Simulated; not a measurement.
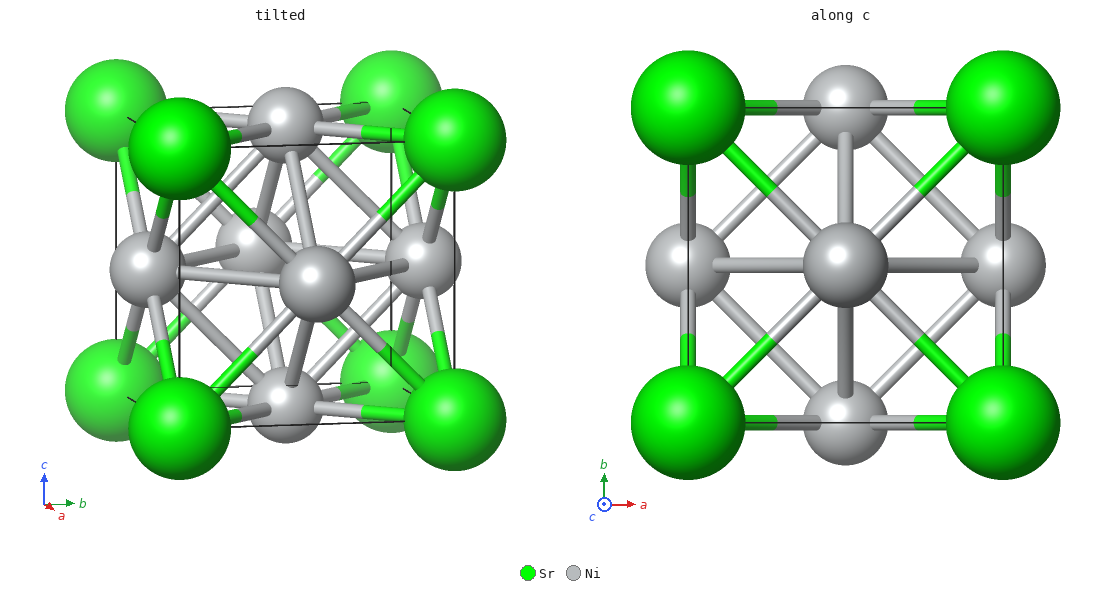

Ball-and-stick representation of a periodic structure, projected slightly off an axis and along the c axis. Lines trace the edges of the conventional unit cell.

SrNi₃, Cu₃Au (L1₂) type, space group Pm-3m (No. 221), a = 3.995 Å, b = 3.995 Å, c = 3.995 Å, α = 90.00°, β = 90.00°, γ = 90.00°. Starting structure: a structure type filled with these elements by a generator (whether the compound takes this form wasn't checked). Earlier steps of the study, as a rule a relaxation of our own, may have changed the cell and positions, so they can lie some per cent off the listed ones. It went into a calculation with the program.

This one geometry was computed with an electronic-structure code (DFT, plane waves, PAW) at five levels of theory: PBE with spin-orbit coupling, PBE, PBEsol, LDA and r2SCAN.

Which level gives the highest pressure at this volume, and what does that say about its equilibrium volume?

Answer. Highest: PBE with spin-orbit coupling (0.0 GPa) and PBE (-0.2 GPa), which points to the largest equilibrium volume. Lowest, with the smallest volume: LDA (-9.3 GPa). Levels within 0.5 GPa of each other can't be told apart.

How does the band gap change with the level of theory?

Answer. All levels give a metal.

Collect the results in a table.

Answer.
| level | cutoff (eV) | k-mesh of the run's cell | gap (eV) | pressure (GPa) |
| --- | --- | --- | --- | --- |
| PBE with spin-orbit coupling | 420 | 8×8×8 | metal | 0.0 |
| PBE | 420 | 8×8×8 | metal | -0.2 |
| PBEsol | 420 | 8×8×8 | metal | -5.5 |
| LDA | 420 | 8×8×8 | metal | -9.3 |
| r2SCAN | 500 | 8×8×8 | metal | -2.7 |

Gaps are taken on the k-mesh, the band path or extra points of each run.

Wall-clock times with 4 atoms in the input: PBE single point, 2.1 s; LDA single point, 6.3 s; PBEsol single point, 6.8 s; r2SCAN single point, 24 s; PBE single point with spin-orbit coupling, 2.5 min. They ran on 2 threads of Arm Neoverse V2. Launch command: `dft run input.yaml --threads 2 --pin off --max-ram 2662MiB --backend cpu --events-out ev --progress --plain --runs-dir out`. Each time covers all that its run computed. The hosts were shared with other jobs. The program was a development build.
